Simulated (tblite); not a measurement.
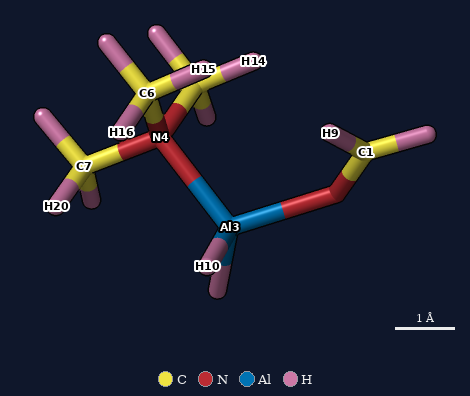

Fig. 1: The starting structure (stick view, seen at a tilt; atoms are numbered from 1 in the order of the input). Sticks mark near contacts.

## Run report: C4H13AlN2, geometry relaxation (part 1 of 4)

- system: C4H13AlN2, SMILES C=[N][AlH2-][N+](C)(C)C
- method: GFN2-xTB geometry optimisation, gas phase (tblite 0.8.0)

It belongs to a series of runs on one base structure; here: H on Al replaced by N=CH2.

Input file
```
{"job": {"kind": "relax", "xc": "GFN2-xTB", "basis": "xTB"}, "charge": 0, "multiplicity": 1}
C      2.592600     1.142500     1.189700
N      2.500200     0.321100     0.204300
Al     1.155300    -1.018100     0.105100
N     -0.593500    -0.187200    -0.243400
C     -0.442800     0.920500    -1.181900
C     -1.165000     0.310200     1.028800
C     -1.499900    -1.206300    -0.811000
H      3.382900     1.889500     1.207600
H      1.881900     1.113400     2.015100
H      1.094800    -1.847800     1.468100
H      1.490100    -2.007700    -1.102600
H     -0.008700     0.566300    -2.148900
H     -1.431100     1.392700    -1.403300
H      0.228000     1.712600    -0.780300
H     -0.511900     1.102500     1.479700
H     -1.276000    -0.508900     1.786900
H     -2.163100     0.765400     0.869700
H     -1.104000    -1.611200    -1.768500
H     -2.507000    -0.774100    -1.003400
H     -1.628100    -2.064800    -0.102800
```

The first line tells a small driver script what to run in tblite; the rest is the geometry in Å.

Run on 1 CPU thread, shared host.

Launched with:
```bash
OMP_NUM_THREADS=1 python <driver script> task.json out
```

What the program printed
```
step      E/eV     max force
  0    -601.08367    2.685
  1    -601.29035    2.465
  2    -601.45077    0.995
  3    -601.51859    0.472
  4    -601.55920    0.473
  5    -601.57797    0.375
  6    -601.59261    0.338
  7    -601.60813    0.375
  8    -601.62487    0.411
  9    -601.64094    0.415
 10    -601.65674    0.378
 11    -601.67633    0.402
 12    -601.70358    0.511
 13    -601.73855    0.647
 14    -601.77610    0.598
 15    -601.80825    0.529
 16    -601.83610    0.502
 17    -601.85953    0.579
 18    -601.86490    0.957
 19    -601.88789    0.358
 20    -601.89800    0.275
 21    -601.92467    0.359
 22    -601.93568    0.385
 23    -601.95465    0.290
 24    -601.96794    0.321
 25    -601.97730    0.245
 26    -601.98097    0.167
 27    -601.98357    0.142
 28    -601.98611    0.202
 29    -601.98919    0.252
 30    -601.99232    0.188
 31    -601.99476    0.123
 32    -601.99655    0.100
 33    -601.99806    0.114
 34    -601.99957    0.119
 35    -602.00098    0.116
 36    -602.00183    0.075
 37    -602.00251    0.057
 38    -602.00305    0.049
 39    -602.00353    0.069
 40    -602.00402    0.061
 41    -602.00451    0.071
 42    -602.00493    0.052
 43    -602.00531    0.065
 44    -602.00585    0.068
 45    -602.00671    0.101
 46    -602.00784    0.119
 47    -602.00882    0.087
 48    -602.00951    0.085
 49    -602.01006    0.067
 50    -602.01068    0.087
 51    -602.01138    0.086
 52    -602.01196    0.057
 53    -602.01242    0.059
 54    -602.01292    0.059
 55    -602.01367    0.076
 56    -602.01461    0.080
 57    -602.01538    0.055
 58    -602.01587    0.054
 59    -602.01616    0.073
 60    -602.01638    0.045
 61    -602.01651    0.024
 62    -602.01661    0.019
 63    -602.01666    0.019
 64    -602.01676    0.022
 65    -602.01685    0.025
 66    -602.01697    0.029
 67    -602.01709    0.026
 68    -602.01725    0.032
 69    -602.01743    0.030
 70    -602.01759    0.036
 71    -602.01771    0.032
 72    -602.01779    0.022
 73    -602.01786    0.014
 74    -602.01791    0.013
 75    -602.01795    0.014
 76    -602.01798    0.014
 77    -602.01800    0.013
 78    -602.01804    0.015
 79    -602.01809    0.019
 80    -602.01814    0.019
 81    -602.01819    0.028
 82    -602.01823    0.029
 83    -602.01827    0.021
 84    -602.01830    0.013
 85    -602.01832    0.008
```

Trajectory as extended XYZ (Å, eV, eV/Å), 41 of the 86 frames kept, from step=0 to step=85
```
20
Properties=species:S:1:pos:R:3:forces:R:3 step=0 energy=-601.08367
C     2.5926    1.1425    1.1897   -0.2110  -1.6340  -1.9870
N     2.5002    0.3211    0.2043   -0.9310   1.1110   1.5680
Al    1.1553   -1.0181    0.1051    2.5630  -0.7980   0.0700
N    -0.5935   -0.1872   -0.2434   -1.1170   0.0850   0.2890
C    -0.4428    0.9205   -1.1819   -0.1600   0.5070  -0.5950
C    -1.1650    0.3102    1.0288    0.0240   0.1890   0.3970
C    -1.4999   -1.2063   -0.8110   -0.2950  -0.2460   0.0480
H     3.3829    1.8895    1.2076    0.1020   0.0550   0.1490
H     1.8819    1.1134    2.0151    0.1490   0.3270   0.3830
H     1.0948   -1.8478    1.4681   -0.5660   0.3180  -0.1220
H     1.4901   -2.0077   -1.1026   -0.4640   0.3970   0.0440
H    -0.0087    0.5663   -2.1489   -0.2160   0.1130   0.7990
H    -1.4311    1.3927   -1.4033    0.4910  -0.2650   0.1050
H     0.2280    1.7126   -0.7803   -0.3260  -0.6580  -0.1340
H    -0.5119    1.1025    1.4797   -0.3550  -0.7270  -0.4750
H    -1.2760   -0.5089    1.7869    0.2660   0.5230  -0.7780
H    -2.1631    0.7654    0.8697    0.3330  -0.2050  -0.0270
H    -1.1040   -1.6112   -1.7685   -0.0560   0.3340   0.6850
H    -2.5070   -0.7741   -1.0034    0.4610  -0.1620   0.0710
H    -1.6281   -2.0648   -0.1028    0.3060   0.7380  -0.4910
20
Properties=species:S:1:pos:R:3:forces:R:3 step=2 energy=-601.45077
C     2.5891    1.1233    1.1663   -0.1190   0.2160   0.3490
N     2.4636    0.3251    0.2167   -0.4130  -0.0150  -0.1800
Al    1.2414   -1.0456    0.1069    0.8340  -0.5430  -0.0050
N    -0.6250   -0.1836   -0.2359    0.2780   0.0860  -0.1300
C    -0.4498    0.9322   -1.1954   -0.2130  -0.4290   0.5160
C    -1.1667    0.3156    1.0372   -0.2230  -0.0580  -0.4870
C    -1.5091   -1.2102   -0.8087    0.0580   0.4530   0.0890
H     3.3838    1.8880    1.2116   -0.0690  -0.2020  -0.0620
H     1.8901    1.1259    2.0268    0.3320   0.2680   0.0950
H     1.0747   -1.8364    1.4640   -0.3780   0.1860  -0.0400
H     1.4744   -1.9938   -1.1021   -0.2170   0.1570  -0.1650
H    -0.0150    0.5688   -2.1239    0.0470  -0.1540   0.0600
H    -1.4170    1.3857   -1.4011   -0.1940   0.1520  -0.1340
H     0.2178    1.6911   -0.7841   -0.0080  -0.1690   0.0730
H    -0.5216    1.0796    1.4644    0.1790  -0.0400  -0.1030
H    -1.2667   -0.4929    1.7617    0.1310  -0.0810  -0.1390
H    -2.1530    0.7591    0.8695   -0.1130   0.0400   0.0490
H    -1.1048   -1.5998   -1.7459    0.1360   0.1420   0.1680
H    -2.4936   -0.7795   -1.0016   -0.1750  -0.0160  -0.0620
H    -1.6177   -2.0418   -0.1175    0.1270   0.0060   0.1080
20
Properties=species:S:1:pos:R:3:forces:R:3 step=4 energy=-601.55920
C     2.5822    1.1259    1.1722   -0.0360   0.0030  -0.0620
N     2.4294    0.3311    0.2156    0.0200   0.4080   0.2390
Al    1.3153   -1.0863    0.1083   -0.1990  -0.1950   0.0380
N    -0.6238   -0.1808   -0.2369    0.2680  -0.1410   0.0360
C    -0.4617    0.9186   -1.1807    0.0160   0.0040  -0.0390
C    -1.1736    0.3154    1.0195    0.0740  -0.0210  -0.0390
C    -1.5088   -1.1925   -0.8027    0.0390   0.0020   0.0410
H     3.3814    1.8769    1.2090    0.0680  -0.0640  -0.1370
H     1.9100    1.1455    2.0388    0.1080   0.1570   0.2220
H     1.0459   -1.8224    1.4606   -0.2290   0.0160   0.0350
H     1.4570   -1.9816   -1.1136   -0.0400  -0.1110  -0.3730
H    -0.0163    0.5613   -2.1083   -0.0010  -0.1700   0.0280
H    -1.4212    1.3900   -1.4067   -0.1210   0.0380  -0.0400
H     0.2130    1.6730   -0.7806    0.0170  -0.0430   0.1520
H    -0.5172    1.0671    1.4511    0.1280   0.0510  -0.0970
H    -1.2562   -0.4915    1.7432    0.0330  -0.1700  -0.0540
H    -2.1580    0.7598    0.8708   -0.1890   0.0730  -0.0360
H    -1.0973   -1.5871   -1.7286    0.1510   0.0950  -0.0490
H    -2.4989   -0.7813   -1.0043   -0.1660   0.0650  -0.0290
H    -1.6064   -2.0305   -0.1177    0.0590   0.0030   0.1640
20
Properties=species:S:1:pos:R:3:forces:R:3 step=6 energy=-601.59261
C     2.5784    1.1334    1.1785    0.0260   0.0970   0.0540
N     2.4129    0.3475    0.2214   -0.1390  -0.0410   0.0870
Al    1.3352   -1.1111    0.1101   -0.2810   0.1680  -0.0820
N    -0.6119   -0.1861   -0.2357   -0.1440   0.0240  -0.0010
C    -0.4653    0.9141   -1.1777    0.0640   0.0790  -0.1070
C    -1.1731    0.3146    1.0118    0.0330   0.0070   0.1310
C    -1.5075   -1.1866   -0.7987   -0.0270  -0.1380  -0.0310
H     3.3854    1.8698    1.2000    0.1540   0.0870  -0.1030
H     1.9245    1.1630    2.0575    0.0540   0.1120   0.2120
H     1.0203   -1.8164    1.4615   -0.1610  -0.0770   0.0480
H     1.4475   -1.9830   -1.1400    0.0040  -0.0960  -0.2500
H    -0.0170    0.5486   -2.1003   -0.0030  -0.0980  -0.0140
H    -1.4280    1.3925   -1.4104    0.0720  -0.1070   0.0500
H     0.2116    1.6629   -0.7706   -0.0020  -0.0040   0.0860
H    -0.5086    1.0644    1.4397    0.0300   0.0220  -0.0720
H    -1.2500   -0.4997    1.7316   -0.0010  -0.0590  -0.0540
H    -2.1675    0.7627    0.8690    0.1230  -0.0680  -0.0460
H    -1.0860   -1.5761   -1.7237    0.0600   0.0510  -0.0350
H    -2.5075   -0.7790   -1.0062    0.1230   0.0010   0.0540
H    -1.5984   -2.0247   -0.1090    0.0140   0.0390   0.0730
20
Properties=species:S:1:pos:R:3:forces:R:3 step=8 energy=-601.62487
C     2.5770    1.1485    1.1891    0.0670   0.0790   0.0950
N     2.3881    0.3620    0.2372   -0.3000  -0.2460   0.1360
Al    1.3219   -1.1190    0.1035   -0.1770   0.2170  -0.2020
N    -0.6090   -0.1892   -0.2358   -0.2490   0.1130  -0.0430
C    -0.4631    0.9130   -1.1803    0.0240  -0.0740   0.0510
C    -1.1694    0.3134    1.0123    0.0100  -0.0240  -0.0040
C    -1.5063   -1.1903   -0.7971    0.0330  -0.0030  -0.0080
H     3.4014    1.8699    1.1822    0.0540   0.0790  -0.0440
H     1.9439    1.1887    2.0912    0.1630   0.1030   0.0190
H     0.9836   -1.8181    1.4658   -0.1050  -0.0770  -0.0910
H     1.4398   -1.9925   -1.1851   -0.0140   0.0970   0.0790
H    -0.0170    0.5282   -2.0964    0.0240   0.0370  -0.0160
H    -1.4301    1.3870   -1.4104    0.1470  -0.1070   0.0360
H     0.2112    1.6549   -0.7540   -0.0140  -0.0050  -0.0620
H    -0.4969    1.0658    1.4246   -0.0470  -0.0410   0.0140
H    -1.2448   -0.5140    1.7189    0.0080   0.0710   0.0040
H    -2.1676    0.7606    0.8639    0.2340  -0.1050   0.0100
H    -1.0703   -1.5629   -1.7238   -0.0510  -0.0500   0.0320
H    -2.5072   -0.7764   -1.0038    0.2010  -0.0770   0.0580
H    -1.5906   -2.0188   -0.0932   -0.0090   0.0130  -0.0650
20
Properties=species:S:1:pos:R:3:forces:R:3 step=11 energy=-601.67633
C     2.5847    1.1759    1.2111    0.0090  -0.1440  -0.0960
N     2.3108    0.3645    0.2963   -0.1330   0.1430   0.3290
Al    1.2639   -1.1048    0.0692   -0.0220  -0.1310   0.0760
N    -0.6209   -0.1875   -0.2392    0.3430  -0.1450   0.0290
C    -0.4549    0.9023   -1.1801   -0.0070  -0.0540   0.0270
C    -1.1584    0.3070    1.0118    0.0360  -0.0310  -0.0840
C    -1.4978   -1.1969   -0.7948    0.0490   0.0540   0.0210
H     3.4315    1.8785    1.1453   -0.1020  -0.0880  -0.0790
H     2.0013    1.2459    2.1455    0.2230   0.1340  -0.0520
H     0.9111   -1.8321    1.4511   -0.0590  -0.0130  -0.3710
H     1.4258   -1.9903   -1.2421   -0.0670   0.2840   0.2760
H    -0.0118    0.5032   -2.0924    0.0830   0.1210   0.0020
H    -1.4173    1.3671   -1.4087   -0.0670   0.0900  -0.1020
H     0.2103    1.6426   -0.7386    0.0490   0.0020  -0.1500
H    -0.4836    1.0630    1.4063    0.0060  -0.0500   0.1330
H    -1.2348   -0.5277    1.7046    0.0550   0.0640   0.1360
H    -2.1447    0.7475    0.8584   -0.1640   0.0910   0.0620
H    -1.0532   -1.5536   -1.7218   -0.0710  -0.1770   0.0180
H    -2.4878   -0.7824   -0.9947   -0.1720  -0.0350  -0.0690
H    -1.5794   -2.0116   -0.0782    0.0140  -0.1150  -0.1060
20
Properties=species:S:1:pos:R:3:forces:R:3 step=13 energy=-601.73855
C     2.5966    1.1982    1.2351   -0.1200  -0.2500  -0.2410
N     2.1987    0.3630    0.3884    0.2130   0.4980   0.3540
Al    1.2081   -1.0975    0.0354    0.1440  -0.2310   0.4540
N    -0.6131   -0.1949   -0.2410    0.3000  -0.1570   0.0320
C    -0.4472    0.8846   -1.1770    0.0290   0.1650  -0.1810
C    -1.1443    0.2973    1.0044   -0.0120   0.0430   0.0990
C    -1.4848   -1.1993   -0.7909   -0.0880  -0.1280  -0.0470
H     3.4534    1.8802    1.0970   -0.0910  -0.2110  -0.2290
H     2.0919    1.3251    2.1986    0.0960   0.1160   0.1440
H     0.8234   -1.8503    1.3916   -0.0350  -0.0950  -0.3540
H     1.4017   -1.9514   -1.2677   -0.0380   0.2030   0.0740
H     0.0028    0.4926   -2.0861    0.1130   0.0440  -0.0900
H    -1.4029    1.3506   -1.4159   -0.1920   0.1270  -0.1170
H     0.2130    1.6277   -0.7422    0.1330   0.0940  -0.0560
H    -0.4725    1.0500    1.4005    0.1070   0.0390   0.1500
H    -1.2171   -0.5296    1.7013    0.0460  -0.0550   0.1840
H    -2.1265    0.7380    0.8597   -0.3170   0.1450   0.0150
H    -1.0457   -1.5640   -1.7136   -0.0090  -0.1860  -0.1080
H    -2.4751   -0.7963   -0.9899   -0.2960   0.0540  -0.1000
H    -1.5657   -2.0133   -0.0788    0.0160  -0.2130   0.0170
20
Properties=species:S:1:pos:R:3:forces:R:3 step=15 energy=-601.80825
C     2.6024    1.2140    1.2574   -0.0260   0.1250   0.1330
N     2.0944    0.3753    0.4886    0.1880   0.1110   0.0380
Al    1.1805   -1.1046    0.0336    0.2540   0.1350   0.4440
N    -0.5949   -0.2071   -0.2427   -0.3200   0.1270  -0.0730
C    -0.4403    0.8752   -1.1821    0.0400   0.1740  -0.1770
C    -1.1343    0.2911    1.0011   -0.0690   0.0740   0.1750
C    -1.4787   -1.2071   -0.7901   -0.1380  -0.1900  -0.0820
H     3.4643    1.8650    1.0352   -0.0360  -0.2190  -0.3110
H     2.1907    1.4103    2.2546    0.0280   0.0270   0.1370
H     0.7365   -1.8755    1.3062   -0.0220  -0.3410   0.0300
H     1.3745   -1.8926   -1.2783    0.0810   0.0330  -0.1910
H     0.0252    0.4898   -2.0851    0.0530  -0.0230  -0.1450
H    -1.3982    1.3425   -1.4312   -0.0390   0.0120  -0.0390
H     0.2236    1.6184   -0.7545    0.0810   0.1280   0.0210
H    -0.4576    1.0363    1.4066    0.0610   0.0710   0.0500
H    -1.1959   -0.5293    1.7102   -0.0240  -0.0530   0.0720
H    -2.1247    0.7362    0.8639   -0.0300   0.0030   0.0010
H    -1.0431   -1.5890   -1.7091   -0.0220  -0.0740  -0.1230
H    -2.4783   -0.8095   -0.9916   -0.0310   0.0110  -0.0210
H    -1.5513   -2.0287   -0.0839   -0.0300  -0.1280   0.0630
20
Properties=species:S:1:pos:R:3:forces:R:3 step=17 energy=-601.85953
C     2.6045    1.2321    1.2819    0.2230   0.3990   0.3380
N     2.0368    0.3944    0.5672   -0.0670  -0.3710  -0.1640
Al    1.1775   -1.1000    0.0635    0.0990   0.2180  -0.0640
N    -0.5998   -0.2083   -0.2491   -0.3110   0.1430  -0.0560
C    -0.4330    0.8791   -1.1967   -0.0360  -0.0410   0.0350
C    -1.1320    0.2914    1.0088   -0.0530   0.0120  -0.0410
C    -1.4831   -1.2241   -0.7949   -0.0240   0.0290  -0.0070
H     3.4667    1.8366    0.9683    0.0420  -0.0510  -0.1820
H     2.2649    1.4723    2.2998    0.0370   0.0010   0.0380
H     0.6748   -1.9212    1.2458   -0.0080  -0.4680   0.3400
H     1.3619   -1.8438   -1.2934    0.1590   0.1070  -0.0530
H     0.0455    0.4888   -2.0954   -0.0670   0.0050  -0.0230
H    -1.3981    1.3398   -1.4469    0.1340   0.0050  -0.0490
H     0.2371    1.6216   -0.7645   -0.0880   0.0070  -0.0200
H    -0.4436    1.0314    1.4166   -0.0840   0.0000  -0.0790
H    -1.1827   -0.5314    1.7239   -0.0690   0.0530  -0.1000
H    -2.1278    0.7367    0.8689    0.1440  -0.0560   0.0920
H    -1.0450   -1.6147   -1.7147   -0.0830   0.0600   0.0150
H    -2.4854   -0.8194   -0.9955    0.1110  -0.1260   0.0100
H    -1.5442   -2.0504   -0.0849   -0.0590   0.0730  -0.0280
```

Timing: the GFN2-xTB geometry optimisation behind this (20 atoms in its input) took 1.1 s (wall time) on one thread of Arm Neoverse N1, with a peak memory of 0.18 GiB. The machine was shared, so the time is rough.
